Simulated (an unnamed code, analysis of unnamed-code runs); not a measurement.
# Li2O (Fm-3m): the host for defect calculations, part 2 of 2

Aim: the runs on the perfect crystal Li2O (Fm-3m) that a defect calculation needs first.

unnamed code; plane-wave PAW DFT, PBE; relaxation of the defect-free supercell from its symmetric sites (the session's first sound run).

So far: The starting structure; Defect free supercell relaxed from its symmetric sites.

## (3) Defect free supercell relaxed from displaced atoms

This step: plane-wave PAW DFT, PBE; relaxation of the defect-free supercell from random displacements, a test of the host's stability (unnamed code).

pristine.rattled/input.yaml

```yaml
crystal:
  lattice:
    - [0.0, 6.9386015106, 6.9386015106]
    - [6.9386015106, 0.0, 6.9386015106]
    - [9.2514686808, 9.2514686808, 0.0]
  atoms:
    - { symbol: Li, position: [0.25, 0.25, 0.1875] }
    - { symbol: Li, position: [0.0833333333, 0.0833333333, 0.0625] }
    - { symbol: O, position: [0.0, 0.0, 0.0] }
    - { symbol: Li, position: [0.25, 0.25, 0.4375] }
    - { symbol: Li, position: [0.0833333333, 0.0833333333, 0.3125] }
    - { symbol: O, position: [0.0, 0.0, 0.25] }
    - { symbol: Li, position: [0.25, 0.25, 0.6875] }
    - { symbol: Li, position: [0.0833333333, 0.0833333333, 0.5625] }
    - { symbol: O, position: [0.0, 0.0, 0.5] }
    - { symbol: Li, position: [0.25, 0.25, 0.9375] }
    - { symbol: Li, position: [0.0833333333, 0.0833333333, 0.8125] }
    - { symbol: O, position: [0.0, 0.0, 0.75] }
    - { symbol: Li, position: [0.25, 0.5833333333, 0.1875] }
    - { symbol: Li, position: [0.0833333333, 0.4166666667, 0.0625] }
    - { symbol: O, position: [0.0, 0.3333333333, 0.0] }
    - { symbol: Li, position: [0.25, 0.5833333333, 0.4375] }
    - { symbol: Li, position: [0.0833333333, 0.4166666667, 0.3125] }
    - { symbol: O, position: [0.0, 0.3333333333, 0.25] }
    - { symbol: Li, position: [0.25, 0.5833333333, 0.6875] }
    - { symbol: Li, position: [0.0833333333, 0.4166666667, 0.5625] }
    - { symbol: O, position: [0.0, 0.3333333333, 0.5] }
    - { symbol: Li, position: [0.25, 0.5833333333, 0.9375] }
    - { symbol: Li, position: [0.0833333333, 0.4166666667, 0.8125] }
    - { symbol: O, position: [0.0, 0.3333333333, 0.75] }
    - { symbol: Li, position: [0.25, 0.9166666667, 0.1875] }
    - { symbol: Li, position: [0.0833333333, 0.75, 0.0625] }
    - { symbol: O, position: [0.0, 0.6666666667, 0.0] }
    - { symbol: Li, position: [0.25, 0.9166666667, 0.4375] }
    - { symbol: Li, position: [0.0833333333, 0.75, 0.3125] }
    - { symbol: O, position: [0.0, 0.6666666667, 0.25] }
[... 72 atom lines left out ...]
    - { symbol: Li, position: [0.9166666667, 0.9166666667, 0.6875] }
    - { symbol: Li, position: [0.75, 0.75, 0.5625] }
    - { symbol: O, position: [0.6666666667, 0.6666666667, 0.5] }
    - { symbol: Li, position: [0.9166666667, 0.9166666667, 0.9375] }
    - { symbol: Li, position: [0.75, 0.75, 0.8125] }
    - { symbol: O, position: [0.6666666667, 0.6666666667, 0.75] }
basis:
  ecutwfc: 420
  xc_grid: 2
hamiltonian:
  xc: pbe
kpoints:
  mp_grid: { grid: [1, 1, 1] }
scf:
  occupations: { method: fermi_dirac, width: 0.01 }
  max_iter: 80
output:
  forces: true
relax:
  f_tol: 0.01
  max_steps: 120
  random_displacement: { amplitude: 0.08, seed: 57 }
checkpoint:
  write: "../pristine.rattled.run"
  compress: false
  write_wavefunctions: false
  write_every: 100000
```

Command:

```bash
$ dft run input.yaml --threads 4 --pin off --max-ram 7536MiB --backend cpu --events-out ev --progress --plain --runs-dir out
```

Numbers of over 12 decimals in the logs are rounded to 6 here.

The log of the run:

```text
[...]
Crystal: 108 atoms, lattice volume = 890.809 Å³
Basis set: ecut = 420 eV, 17457 PW (Γ), exchange–correlation on 144×144×180 points (8 copies of the dense FFT grid, shifted against one another)
Bands: 324, of which v1, the nominal top of the filled ones, is band 216 counted from 1 (215 counted from 0)
Symmetry: 1 space group operations
k-points: 1
[...]
SCF iter   1: F=—  HF=-35272.402707 eV  |F-HF|=—  |Δ(HF+E_count)|=         —  Δρ=8.83e-4  dr2=5.64e-3  ethr=1.77e-3  ⟨swp⟩=6.0  Hψ=1414  notcnv=0  defer=58
[...]
SCF iter   6: F=-35272.393824 eV  HF=-35272.393824 eV  |F-HF|=9.46e-9  |Δ(HF+E_count)|=   5.05e-8  Δρ=2.35e-6  dr2=5.50e-8  ethr=1.55e-10  ⟨swp⟩=2.0  Hψ=744  notcnv=0
SCF 1 converged in 6 iterations: F = -35272.393824 eV  dr2 = 5.50e-8
[...]
relax step   1: F+E_penalty+E_count = -35272.39382353 eV  Δ(F+E_penalty+E_count) = +0.000e0 eV  max|allowed force component| = 9.254e-1 eV/Å  Δτ_max = 0.0000 Å  (6 SCF iters, dr2 threshold 2.50e-6 eV, accepted)
[... the SCF cycles and remarks between the steps are left out from here to the last step ...]
relax step   2: F+E_penalty+E_count = -35273.68734724 eV  Δ(F+E_penalty+E_count) = -1.294e0 eV  max|allowed force component| = 5.194e-1 eV/Å  Δτ_max = 0.0547 Å  (6 SCF iters, dr2 threshold 5.35e-5 eV, accepted)
relax step   3: F+E_penalty+E_count = -35274.63031802 eV  Δ(F+E_penalty+E_count) = -9.430e-1 eV  max|allowed force component| = 1.625e-2 eV/Å  Δτ_max = 0.0803 Å  (6 SCF iters, dr2 threshold 1.69e-5 eV, accepted)
relax step   4: F+E_penalty+E_count = -35274.63031851 eV  Δ(F+E_penalty+E_count) = -4.851e-7 eV  max|allowed force component| = 1.625e-2 eV/Å  Δτ_max = 0.0000 Å  (6 SCF iters, accepted)
relax step   5: F+E_penalty+E_count = -35274.61496369 eV  Δ(F+E_penalty+E_count) = +1.535e-2 eV  max|allowed force component| = 4.246e-2 eV/Å  Δτ_max = 0.0097 Å  (6 SCF iters, rejected (line search))
SCF iter   1: F=—  HF=-35274.630965 eV  |F-HF|=—  |Δ(HF+E_count)|=         —  Δρ=1.02e-3  dr2=5.52e-3  ethr=1.29e-5  ⟨swp⟩=3.0  Hψ=537  notcnv=0  defer=101
[...]
SCF iter   6: F=-35274.631467 eV  HF=-35274.631467 eV  |F-HF|=9.68e-10  |Δ(HF+E_count)|=   2.86e-8  Δρ=6.61e-7  dr2=3.91e-9  ethr=1.31e-11  ⟨swp⟩=2.0  Hψ=696  notcnv=0
SCF 6 converged in 6 iterations: F = -35274.631467 eV  dr2 = 3.91e-9
relax step   6: F+E_penalty+E_count = -35274.63146705 eV  Δ(F+E_penalty+E_count) = -1.149e-3 eV  max|allowed force component| = 5.837e-3 eV/Å  Δτ_max = 0.0046 Å  (6 SCF iters, accepted)
SCF converged after 6 iterations
Free energy (F): -35274.631467 eV
[...]
Internal energy: -35274.631467 eV  (E = F + TS)
E sigma→0 (E₀):  -35274.631467 eV
Fermi energy:    5.536790 eV
[...]
--- Forces (eV/Å), atoms counted from 1 ---
  atom   1  Li    -0.00389589     0.00284263    -0.00106095
  atom   2  Li    -0.00021563    -0.00183206    -0.00131882
  atom   3  O      0.00084690    -0.00075499     0.00048145
  atom   4  Li     0.00341026    -0.00404948     0.00107055
  atom   5  Li     0.00301840     0.00148872    -0.00386729
  atom   6  O      0.00126830     0.00090277     0.00369066
  atom   7  Li     0.00000866     0.00415227     0.00486496
  atom   8  Li     0.00050245    -0.00022870     0.00004428
  atom   9  O     -0.00043898    -0.00135465     0.00325280
  atom  10  Li    -0.00081815    -0.00173139     0.00105285
  atom  11  Li    -0.00217333    -0.00141985     0.00185733
  atom  12  O      0.00040823     0.00112044    -0.00253000
  atom  13  Li     0.00063909     0.00305757    -0.00048315
  atom  14  Li    -0.00237977     0.00070255    -0.00130405
  atom  15  O      0.00065234     0.00022310    -0.00213315
  atom  16  Li     0.00278372    -0.00002168     0.00048752
  atom  17  Li    -0.00500238    -0.00163240    -0.00332403
  atom  18  O      0.00144141    -0.00164210     0.00331101
  atom  19  Li     0.00205092    -0.00097825    -0.00066675
  atom  20  Li     0.00205501     0.00395458     0.00237108
  atom  21  O     -0.00118274    -0.00076154     0.00114545
  atom  22  Li    -0.00450483    -0.00110172     0.00096824
  atom  23  Li     0.00038637     0.00062729     0.00242971
  atom  24  O      0.00174657     0.00114752    -0.00362260
  atom  25  Li     0.00185104    -0.00392581    -0.00050270
  atom  26  Li    -0.00056054     0.00203036     0.00449985
  atom  27  O      0.00123670     0.00089411    -0.00381351
  atom  28  Li     0.00034413    -0.00131662    -0.00163966
  atom  29  Li    -0.00176471     0.00147593     0.00044799
  atom  30  O      0.00172057    -0.00191611    -0.00140886
  atom  31  Li    -0.00229689     0.00040128     0.00015306
  atom  32  Li     0.00254853    -0.00014759    -0.00171922
  atom  33  O      0.00081201    -0.00248907     0.00030561
  atom  34  Li     0.00030046     0.00027272     0.00130679
  atom  35  Li    -0.00193166    -0.00166687     0.00115821
  atom  36  O     -0.00168480     0.00110420    -0.00042177
  atom  37  Li     0.00154890    -0.00417958    -0.00006427
  atom  38  Li    -0.00361949    -0.00067212    -0.00199541
  atom  39  O      0.00310342     0.00439626     0.00038689
  atom  40  Li     0.00314658     0.00332644    -0.00099082
  atom  41  Li     0.00246259     0.00212274     0.00003884
  atom  42  O     -0.00088815     0.00024161     0.00205595
  atom  43  Li    -0.00476196     0.00009468    -0.00064669
  atom  44  Li     0.00015718    -0.00362577    -0.00038756
  atom  45  O     -0.00191031     0.00034576     0.00292422
  atom  46  Li     0.00406444     0.00132232    -0.00198874
  atom  47  Li    -0.00348871     0.00165125     0.00323340
  atom  48  O      0.00233603     0.00079813    -0.00251927
  atom  49  Li    -0.00187135    -0.00030120     0.00229201
  atom  50  Li     0.00097055    -0.00169255    -0.00102973
  atom  51  O      0.00237551     0.00235645    -0.00232892
  atom  52  Li    -0.00229123    -0.00080189     0.00095163
  atom  53  Li     0.00122574     0.00333044     0.00090921
  atom  54  O      0.00043715     0.00107762     0.00013357
  atom  55  Li     0.00492913    -0.00130851    -0.00045727
  atom  56  Li     0.00194272    -0.00086012     0.00253765
  atom  57  O     -0.00522738    -0.00295510    -0.00211424
  atom  58  Li    -0.00017463     0.00148429     0.00246565
  atom  59  Li    -0.00458739    -0.00128889    -0.00092399
  atom  60  O      0.00224325     0.00097175    -0.00300081
  atom  61  Li     0.00289929    -0.00230893    -0.00013987
  atom  62  Li     0.00174435    -0.00021606    -0.00130226
  atom  63  O     -0.00023462    -0.00088521    -0.00072474
  atom  64  Li     0.00003273     0.00157012    -0.00092897
  atom  65  Li    -0.00140900    -0.00076309     0.00108786
  atom  66  O     -0.00158770    -0.00055717     0.00054258
  atom  67  Li    -0.00217111    -0.00494215     0.00230672
  atom  68  Li    -0.00004552     0.00105573    -0.00091675
  atom  69  O     -0.00099214    -0.00076246    -0.00015303
  atom  70  Li    -0.00437692     0.00132321    -0.00030492
  atom  71  Li     0.00002160     0.00411210    -0.00011812
  atom  72  O      0.00176618    -0.00109457     0.00054033
  atom  73  Li    -0.00082013     0.00169671    -0.00070701
  atom  74  Li     0.00007362     0.00197370    -0.00030167
  atom  75  O     -0.00007924    -0.00060237     0.00118356
  atom  76  Li     0.00209459     0.00469403    -0.00052000
  atom  77  Li     0.00068868    -0.00252063    -0.00024626
  atom  78  O      0.00035254    -0.00126210     0.00076430
  atom  79  Li    -0.00118884    -0.00134311     0.00334719
  atom  80  Li    -0.00431240     0.00152314    -0.00145414
  atom  81  O      0.00223899     0.00125664     0.00267498
  atom  82  Li    -0.00321519    -0.00501662     0.00269273
  atom  83  Li     0.00329565    -0.00083872    -0.00009457
  atom  84  O      0.00107967     0.00342031    -0.00235860
  atom  85  Li    -0.00041837    -0.00173621     0.00147258
  atom  86  Li    -0.00224891     0.00261047     0.00015874
  atom  87  O      0.00202316     0.00012840     0.00035615
  atom  88  Li    -0.00279085     0.00583747     0.00171246
  atom  89  Li    -0.00063235     0.00408076    -0.00314973
  atom  90  O      0.00057760    -0.00305793     0.00072972
  atom  91  Li     0.00195254     0.00019701    -0.00035709
  atom  92  Li     0.00106664    -0.00252676     0.00058573
  atom  93  O     -0.00082386    -0.00365102     0.00125695
  atom  94  Li     0.00056591    -0.00239022     0.00174020
  atom  95  Li     0.00182101    -0.00122693    -0.00236001
  atom  96  O     -0.00194301     0.00155454    -0.00142434
  atom  97  Li     0.00011003     0.00377379    -0.00119147
  atom  98  Li     0.00113923     0.00194310     0.00088138
  atom  99  O      0.00258203     0.00013505    -0.00126352
  atom 100  Li    -0.00170563    -0.00332369    -0.00582490
  atom 101  Li    -0.00095753     0.00193790    -0.00045093
  atom 102  O      0.00042854    -0.00089259    -0.00108336
  atom 103  Li     0.00340250    -0.00099678     0.00015686
  atom 104  Li    -0.00466512     0.00200378    -0.00274608
  atom 105  O      0.00077652    -0.00039704    -0.00005369
  atom 106  Li     0.00041236    -0.00284117     0.00047797
  atom 107  Li    -0.00069645    -0.00390204     0.00021443
  atom 108  O      0.00089960     0.00001106     0.00069053
  max |Σ_I F_I| component: 4.46e-5 eV/Å
--- Relaxed structure (6 steps of the walk, 5 accepted, 0 SCFs on fresh bases) ---
  F+E_penalty+E_count = -35274.63146705 eV   max|allowed force component| = 5.837e-3 eV/Å
  atoms:
    - { symbol: Li, position: [0.250120, 0.250378, 0.187297] }
    - { symbol: Li, position: [0.083966, 0.083440, 0.061965] }
    - { symbol: O, position: [0.000371, 6.852120744109633e-5, -0.000376] }
    - { symbol: Li, position: [0.250550, 0.249692, 0.437363] }
    - { symbol: Li, position: [0.084004, 0.083549, 0.311699] }
    - { symbol: O, position: [0.000417, 8.459336939608349e-5, 0.249582] }
    - { symbol: Li, position: [0.250048, 0.250094, 0.687217] }
    - { symbol: Li, position: [0.083681, 0.083573, 0.561890] }
    - { symbol: O, position: [0.000424, 8.263025043336945e-5, 0.499583] }
    - { symbol: Li, position: [0.250326, 0.250101, 0.937288] }
    - { symbol: Li, position: [0.083691, 0.083489, 0.812055] }
    - { symbol: O, position: [0.000396, 0.000101, 0.749586] }
    - { symbol: Li, position: [0.250282, 0.583508, 0.187144] }
    - { symbol: Li, position: [0.083770, 0.416949, 0.061909] }
    - { symbol: O, position: [0.000410, 0.333466, -0.000401] }
    - { symbol: Li, position: [0.250381, 0.583221, 0.437245] }
    - { symbol: Li, position: [0.083786, 0.417000, 0.312100] }
    - { symbol: O, position: [0.000378, 0.333460, 0.249589] }
    - { symbol: Li, position: [0.250428, 0.583277, 0.687249] }
    - { symbol: Li, position: [0.083657, 0.416878, 0.561758] }
    - { symbol: O, position: [0.000358, 0.333435, 0.499611] }
    - { symbol: Li, position: [0.250276, 0.583462, 0.937412] }
    - { symbol: Li, position: [0.083773, 0.416802, 0.811896] }
    - { symbol: O, position: [0.000416, 0.333434, 0.749568] }
    - { symbol: Li, position: [0.250545, 0.916491, 0.187274] }
    - { symbol: Li, position: [0.083586, 0.750185, 0.061998] }
    - { symbol: O, position: [0.000409, 0.666792, -0.000413] }
    - { symbol: Li, position: [0.250341, 0.916750, 0.437291] }
    - { symbol: Li, position: [0.083669, 0.750256, 0.311944] }
    - { symbol: O, position: [0.000368, 0.666805, 0.249591] }
    - { symbol: Li, position: [0.250162, 0.916853, 0.687273] }
    - { symbol: Li, position: [0.084026, 0.750053, 0.561829] }
    - { symbol: O, position: [0.000418, 0.666786, 0.499579] }
    - { symbol: Li, position: [0.250301, 0.916588, 0.937304] }
    - { symbol: Li, position: [0.083841, 0.750110, 0.811942] }
    - { symbol: O, position: [0.000424, 0.666757, 0.749593] }
    - { symbol: Li, position: [0.583872, 0.249822, 0.187352] }
    - { symbol: Li, position: [0.417052, 0.083725, 0.061993] }
    - { symbol: O, position: [0.333695, 0.000145, -0.000447] }
    - { symbol: Li, position: [0.583665, 0.250080, 0.437117] }
    - { symbol: Li, position: [0.417157, 0.083502, 0.311747] }
    - { symbol: O, position: [0.333726, 0.000120, 0.249585] }
    - { symbol: Li, position: [0.583448, 0.250205, 0.687440] }
    - { symbol: Li, position: [0.417328, 0.083353, 0.562043] }
    - { symbol: O, position: [0.333691, 9.993639751254557e-5, 0.499613] }
    - { symbol: Li, position: [0.583837, 0.250042, 0.937044] }
    - { symbol: Li, position: [0.416844, 0.083684, 0.811923] }
    - { symbol: O, position: [0.333701, 0.000116, 0.749589] }
    - { symbol: Li, position: [0.583484, 0.583390, 0.187373] }
    - { symbol: Li, position: [0.417362, 0.416687, 0.061910] }
    - { symbol: O, position: [0.333743, 0.333531, -0.000442] }
    - { symbol: Li, position: [0.583599, 0.583310, 0.437436] }
    - { symbol: Li, position: [0.417000, 0.416847, 0.311826] }
    - { symbol: O, position: [0.333749, 0.333435, 0.249578] }
    - { symbol: Li, position: [0.583922, 0.583251, 0.687161] }
    - { symbol: Li, position: [0.417150, 0.416638, 0.561947] }
    - { symbol: O, position: [0.333726, 0.333424, 0.499603] }
    - { symbol: Li, position: [0.583568, 0.583405, 0.937170] }
    - { symbol: Li, position: [0.416998, 0.417103, 0.812006] }
    - { symbol: O, position: [0.333701, 0.333486, 0.749579] }
    - { symbol: Li, position: [0.583768, 0.916530, 0.187215] }
    - { symbol: Li, position: [0.417259, 0.750152, 0.061808] }
    - { symbol: O, position: [0.333732, 0.666781, -0.000416] }
    - { symbol: Li, position: [0.583568, 0.916803, 0.437224] }
    - { symbol: Li, position: [0.417094, 0.750122, 0.312056] }
    - { symbol: O, position: [0.333730, 0.666760, 0.249591] }
    - { symbol: Li, position: [0.583717, 0.916605, 0.687518] }
    - { symbol: Li, position: [0.417107, 0.750236, 0.561959] }
    - { symbol: O, position: [0.333760, 0.666745, 0.499607] }
    - { symbol: Li, position: [0.583442, 0.916960, 0.937272] }
    - { symbol: Li, position: [0.417087, 0.750249, 0.811745] }
    - { symbol: O, position: [0.333753, 0.666775, 0.749597] }
    - { symbol: Li, position: [0.916906, 0.250136, 0.187233] }
    - { symbol: Li, position: [0.750362, 0.083548, 0.061842] }
    - { symbol: O, position: [0.667052, 8.34816764759827e-5, -0.000422] }
    - { symbol: Li, position: [0.917002, 0.250063, 0.437085] }
    - { symbol: Li, position: [0.750662, 0.083311, 0.311998] }
    - { symbol: O, position: [0.667074, 6.967954261655196e-5, 0.249578] }
    - { symbol: Li, position: [0.916972, 0.249926, 0.687381] }
    - { symbol: Li, position: [0.750247, 0.083766, 0.561988] }
    - { symbol: O, position: [0.667060, 0.000111, 0.499602] }
    - { symbol: Li, position: [0.916972, 0.249929, 0.937505] }
    - { symbol: Li, position: [0.750629, 0.083322, 0.811809] }
    - { symbol: O, position: [0.667022, 0.000175, 0.749585] }
    - { symbol: Li, position: [0.916959, 0.583299, 0.187375] }
    - { symbol: Li, position: [0.750276, 0.417031, 0.061899] }
    - { symbol: O, position: [0.667129, 0.333384, -0.000424] }
    - { symbol: Li, position: [0.916613, 0.583657, 0.437313] }
    - { symbol: Li, position: [0.750358, 0.417022, 0.311855] }
    - { symbol: O, position: [0.667072, 0.333405, 0.249601] }
    - { symbol: Li, position: [0.917069, 0.583414, 0.687162] }
    - { symbol: Li, position: [0.750631, 0.416622, 0.561920] }
    - { symbol: O, position: [0.667054, 0.333431, 0.499624] }
    - { symbol: Li, position: [0.917102, 0.583216, 0.937299] }
    - { symbol: Li, position: [0.750691, 0.416832, 0.811873] }
    - { symbol: O, position: [0.667094, 0.333470, 0.749583] }
    - { symbol: Li, position: [0.916934, 0.916835, 0.187175] }
    - { symbol: Li, position: [0.750442, 0.750108, 0.061838] }
    - { symbol: O, position: [0.667068, 0.666758, -0.000425] }
    - { symbol: Li, position: [0.917174, 0.916834, 0.437327] }
    - { symbol: Li, position: [0.750366, 0.750278, 0.311882] }
    - { symbol: O, position: [0.667052, 0.666758, 0.249599] }
    - { symbol: Li, position: [0.917119, 0.916538, 0.687171] }
    - { symbol: Li, position: [0.750357, 0.750533, 0.561896] }
    - { symbol: O, position: [0.667054, 0.666815, 0.499580] }
    - { symbol: Li, position: [0.916993, 0.916614, 0.937307] }
    - { symbol: Li, position: [0.750571, 0.750064, 0.812048] }
    - { symbol: O, position: [0.667102, 0.666777, 0.749585] }
```

Run time: 20 s. Hardware: 4 threads of Intel Xeon Platinum 8488C (Sapphire Rapids), shared host; peak memory 1.2 GiB.

Step by step:

```tsv
step	energy less that of the first step (eV)	largest force component (eV/Å)
1	0.0000	0.9254
2	-1.2935	0.5194
3	-2.2365	0.0163
4	-2.2365	0.0162
5	-2.2211	0.0425
6	-2.2376	0.0058
```

Relaxation step 5 was tried and not accepted.

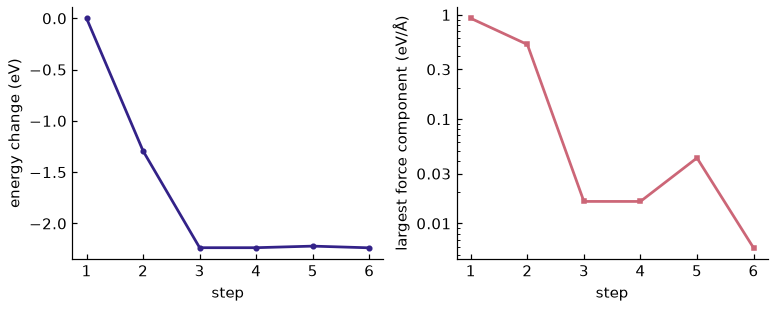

Energy and largest force along the relaxation.

The relaxation ends 21 meV an atom lower than the displaced start, with a largest force component of 0.0058 eV/Å.

## (4) Results

```yaml
supercell_relaxed_in_its_symmetry_less_the_displaced_and_relaxed_one: 0.001 eV
```

In words: The energy fell by 2.238 eV from the randomly displaced start; the atoms end within 0.005 Å of the sites as typed, once the mean shift is taken out. The displaced cell ends within 0.01 eV of the symmetric one relaxed in its symmetry, so no lower structure shows in this supercell. All at zero temperature.

[Logs are printed without paths, hosts, clocks, repeated set-up lines and the standing remarks that a program may print on its own settings, such as how far it seeks lower states.]

[Hosts, paths, dates, database ids (printed as entryN), source tags and the programs' standing remarks are cut or masked in the printed files.]

[Runs of the host that timed out are not shown.]

[For some hosts the program warned that the k-mesh of the response run may be too coarse for force constants and the static dielectric constant; such warnings are not always shown.]
